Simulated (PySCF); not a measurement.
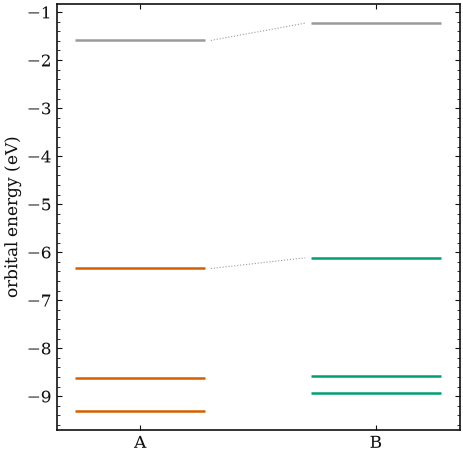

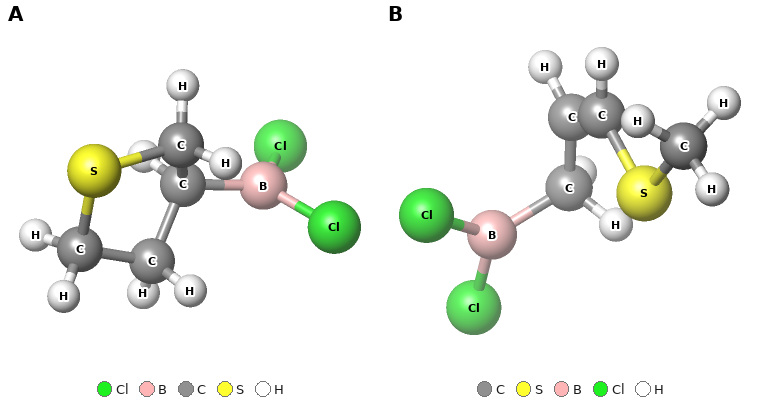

Related molecules: A is C₄H₇BCl₂S, SMILES ClB(Cl)[C@H]1CCSC1; B is C₄H₇BCl₂S, SMILES CS/C=C\CB(Cl)Cl. Frontier orbital energies, PBE0/def2-SVPD in PySCF, at a GFN2-xTB geometry (no frequency check); drawn are at most three filled levels and, in grey, the LUMO with any level within 0.03 eV of it; dotted lines join the HOMOs and the LUMOs.

What does the change do to the frontier levels?

From A to B the HOMO rises by 0.22 eV and the LUMO rises by 0.36 eV, so the separation goes from 4.75 to 4.89 eV.

Caveats, for all or some of the runs: one conformer of a flexible molecule; the tight-binding geometry is rougher than a DFT one and adds to the error.

Timing: of two timed runs behind this (TDDFT PBE0/def2-SVPD; inputs of 15 atoms), the shorter took 91 s of wall time and the longer 1.7 min, on one thread of Arm Neoverse N1. The hosts were shared with other jobs.
